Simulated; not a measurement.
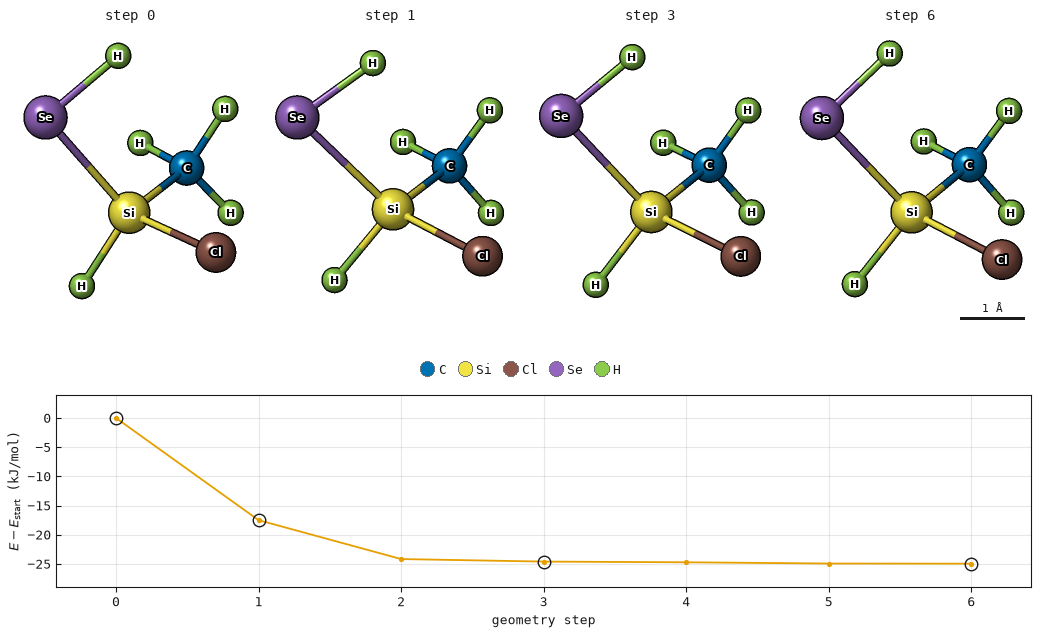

Frames of a relaxation of CH$_{5}$ClSeSi (coarse preliminary run), marked on the history of the run. A ball-and-stick model, seen from a free direction.

The start comes from a force field.

Theory: RKS PBE-D4/def2-SVP. Settings: force threshold 0.03 eV/Å; at most 200 steps.

Describe the path.

The largest move after the best rigid fit is that of an H atom, 0.17 Å. Largest moves by element: H 0.17 Å, Cl 0.16 Å, Se 0.10 Å, C 0.07 Å, Si 0.04 Å. Among the contacts that change: Se–Si 2.221 → 2.294 Å, C–Si 1.820 → 1.877 Å, C–H 1.165 → 1.108 Å, H–Se 1.542 → 1.487 Å. Among the angles between lasting bonds that change: Se–Si–H 111.8° → 103.9°, C–Si–H 108.5° → 113.0°, H–C–H 104.6° → 108.7°. The energy falls by 25.0 kJ/mol in 6 geometry steps. Largest force component: 2.1 eV/Å at the start, 0.017 eV/Å at the end. From step 0 to 1: an H atom moves most (0.19 Å), energy −17.5 kJ/mol. From step 1 to 3: an H atom moves most (0.10 Å), energy −7.10 kJ/mol. From step 3 to 6: an H atom moves most (0.12 Å), energy −0.36 kJ/mol.

```tsv
step	E − E(0), kJ/mol	largest force component, eV/Å
0	0.00	2.0878
1	-17.50	0.9232
2	-24.16	0.2715
3	-24.60	0.1015
4	-24.72	0.1003
5	-24.93	0.0395
6	-24.95	0.0167
```

Cost: the run behind this (9 atoms in its input) needed 5.5 s on 4 threads of Intel Xeon Platinum 8581C. The command was `dft run in.yaml --threads 4 --pin off --events-out ev --progress --plain --max-ram 10444MiB`. The host was shared, and the program was a development build.
